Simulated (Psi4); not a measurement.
# P2H2F2 (SMILES FP(F)P): wB97X-V/6-311+G(d,p)

Aim: the vertical electron affinity of P2H2F2 at wB97X-V/6-311+G**, from 2 runs. 

Program for the calculation: Psi4 1.11.

1 further run of the same task is left out (set aside as unsound or not needed).

## (1) Starting point

P2H2F2 has 6 atoms, charge 0, and is taken as a singlet. SMILES: `FP(F)P`. The coordinates come from a GFN2-xTB relaxation. This is one conformer, not always the lowest.

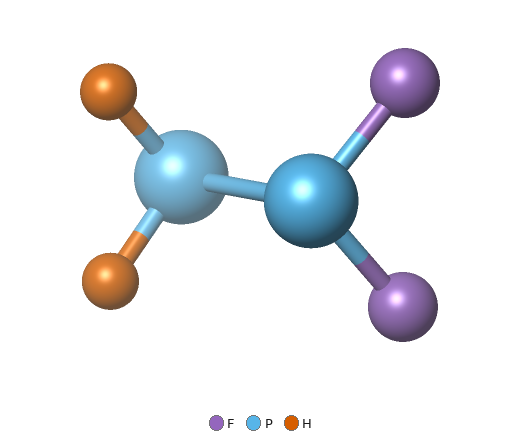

The structure, seen from a chosen angle (fluorine purple, phosphorus blue, hydrogen orange).

## (2) A single-point energy at wB97X-V/6-311+G(d,p)

input.inp

```
memory 1600 mb

molecule system {
  F
  P 1 R2
  F 2 R3 1 A3
  P 2 R4 1 A4 3 D4
  H 4 R5 2 A5 1 D5
  H 4 R6 5 A6 2 D6

  R2 = 1.621716
  R3 = 1.621936
  A3 = 94.44795
  R4 = 2.193341
  A4 = 97.49853
  D4 = -98.10531
  R5 = 1.398206
  A5 = 89.96082
  D5 = -87.3378
  R6 = 1.397938
  A6 = 92.44332
  D6 = 89.95818
  units angstrom
  symmetry c1
  no_reorient
  no_com
}

set basis 6-311+G**
set puream true
set e_convergence 1e-09
set d_convergence 1e-08
set scf_type pk
set dft_radial_points 99
set dft_spherical_points 590

e_tot = energy("wb97x-v")
print_variables()
```

Started as:

```sh
$ psi4 input.inp input.out -n 1
```

input.out, shortened:

```text
[...]
  Running in c1 symmetry.
[...]
  Nuclear repulsion =  232.994843149010194
[...]
  Multiplicity = 1
[...]
  Nalpha       = 25
  Nbeta        = 25
[...]
    Number of basis functions: 116
[...]
   @RKS iter   1:  -883.42667085493940   -4.13030e-01   5.19955e-03 DIIS/ADIIS
[...]
   @RKS iter  12:  -883.52719847290211   -7.73070e-12   4.47594e-09 DIIS
[...]
    Orbital Energies [Eh]
    ---------------------
    Doubly Occupied:
       1A    -77.194031     2A    -77.087249     3A    -24.778729
       4A    -24.778638     5A     -6.773499     6A     -6.679782
       7A     -4.930384     8A     -4.926996     9A     -4.919874
      10A     -4.833198    11A     -4.832931    12A     -4.828931
      13A     -1.372179    14A     -1.336239    15A     -0.847162
      16A     -0.746731    17A     -0.645133    18A     -0.613159
      19A     -0.611598    20A     -0.565765    21A     -0.541398
      22A     -0.519332    23A     -0.511051    24A     -0.436658
      25A     -0.360137
[...]
  @RKS Final Energy:  -883.52719847290211
   => Energetics <=
    Nuclear Repulsion Energy =            232.9948431490101939
    One-Electron Energy =               -1687.4075255849779751
    Two-Electron Energy =                 621.2266432666924629
    DFT Exchange-Correlation Energy =     -50.5471655041496888
    Empirical Dispersion Energy =           0.0000000000000000
    VV10 Nonlocal Energy =                  0.2060062005228580
    Total Energy =                       -883.5271984729021142
[...]
 Multipole Moments:
 ------------------------------------------------------------------------------------
     Multipole            Electronic (a.u.)      Nuclear  (a.u.)        Total (a.u.)
 ------------------------------------------------------------------------------------
 L = 1.  Multiply by 2.5417464519 to convert [e a0] to [Debye]
 Dipole X            :          2.7263022           -2.9903207           -0.2640185
 Dipole Y            :         -1.9737395            2.7468757            0.7731362
 Dipole Z            :         -1.8778910            2.6027086            0.7248176
 Magnitude           :                                                    1.0921566
[...]
```

Wall time 2.3 min (1 thread of Intel Xeon Platinum 8259CL at 2.50GHz (Skylake/Cascade Lake), shared host); peak memory 0.86 GiB.

## (3) The doublet anion, same level

f2h2p2.inp

```
memory 1600 MB

molecule {
  -1 2
  F      1.613170    -1.191690     0.178290
  P      0.208050    -0.642660     0.773410
  F     -0.666010    -1.879960     0.193940
  P     -0.238210     0.792390    -0.824160
  H      0.502620     1.769410    -0.152160
  H     -1.419620     1.152510    -0.169320
  symmetry c1
  no_reorient
  no_com
}

set {
  basis 6-311+G**
  reference uks
  puream true
  e_convergence 1e-09
  d_convergence 1e-08
  scf_type pk
  dft_radial_points 99
  dft_spherical_points 590
  maxiter 200
}

energy('wb97x-v')
```

Started as:

```sh
$ psi4 -n 1 f2h2p2.inp f2h2p2.out
```

f2h2p2.out, shortened:

```text
[...]
  Running in c1 symmetry.
[...]
  Nuclear repulsion =  232.994794530899355
[...]
  Multiplicity = 2
[...]
  Nalpha       = 26
  Nbeta        = 25
[...]
    Number of basis functions: 116
[...]
   @UKS iter   1:  -883.35265440031105   -3.39015e-01   5.80433e-03 ADIIS/DIIS
[...]
   @UKS iter  24:  -883.49764661598772   -7.70797e-11   7.34904e-09 DIIS
[...]
   @S^2 Observed:                7.527753483E-01
[...]
    Orbital Energies [Eh]
    ---------------------
    Alpha Occupied:
       1A    -76.946996     2A    -76.895561     3A    -24.557307
       4A    -24.557055     5A     -6.526221     6A     -6.487787
       7A     -4.681086     8A     -4.680922     9A     -4.674861
      10A     -4.641759    11A     -4.640335    12A     -4.637356
      13A     -1.156568    14A     -1.121335    15A     -0.642944
      16A     -0.539896    17A     -0.437254    18A     -0.403865
      19A     -0.399441    20A     -0.358994    21A     -0.335793
      22A     -0.324808    23A     -0.305598    24A     -0.246385
      25A     -0.152497    26A      0.025261
    Alpha Virtual:
[...]
  @UKS Final Energy:  -883.49764661598772
   => Energetics <=
    Nuclear Repulsion Energy =            232.9947945308993553
    One-Electron Energy =               -1698.0649952990820566
    Two-Electron Energy =                 632.0154973792998589
    DFT Exchange-Correlation Energy =     -50.6506557980865750
    Empirical Dispersion Energy =           0.0000000000000000
    VV10 Nonlocal Energy =                  0.2077125709817000
    Total Energy =                       -883.4976466159877191
[...]
 Multipole Moments:
 ------------------------------------------------------------------------------------
     Multipole            Electronic (a.u.)      Nuclear  (a.u.)        Total (a.u.)
 ------------------------------------------------------------------------------------
 L = 1.  Multiply by 2.5417464519 to convert [e a0] to [Debye]
 Dipole X            :        -14.0019536           13.5210660           -0.4808875
 Dipole Y            :         43.9013255          -42.4753363            1.4259892
 Dipole Z            :         -5.2073133            4.2846516           -0.9226616
 Magnitude           :                                                    1.7652202
[...]
```

Run time: 4.5 min. Hardware: 1 thread of Intel Xeon Platinum 8259CL at 2.50GHz (Skylake/Cascade Lake), shared host; peak memory 0.87 GiB.

## (4) What came out

Level: wB97X-V/6-311+G**.

```
                                         quantity          value
                     singlet P2H2F2: total energy  -883.52720 Eh
                    singlet P2H2F2: dipole moment         2.78 D
                      singlet P2H2F2: HOMO energy       -9.80 eV
                      singlet P2H2F2: LUMO energy        0.91 eV
                    singlet P2H2F2: HOMO–LUMO gap       10.71 eV
                      doublet anion: total energy  -883.49765 Eh
doublet anion: HOMO energy (highest over α and β)        0.69 eV
 doublet anion: LUMO energy (lowest over α and β)        4.60 eV
                              doublet anion: ⟨S²⟩          0.753
vertical electron affinity (to the doublet anion)      -0.804 eV
```

The anion lies 0.80 eV (77.6 kJ/mol) above the neutral: the electron isn't bound at this level, and such a value depends on the basis. The HOMO (doublet anion) lies at positive energy, 0.69 eV; only total energies tell whether the electron is bound.
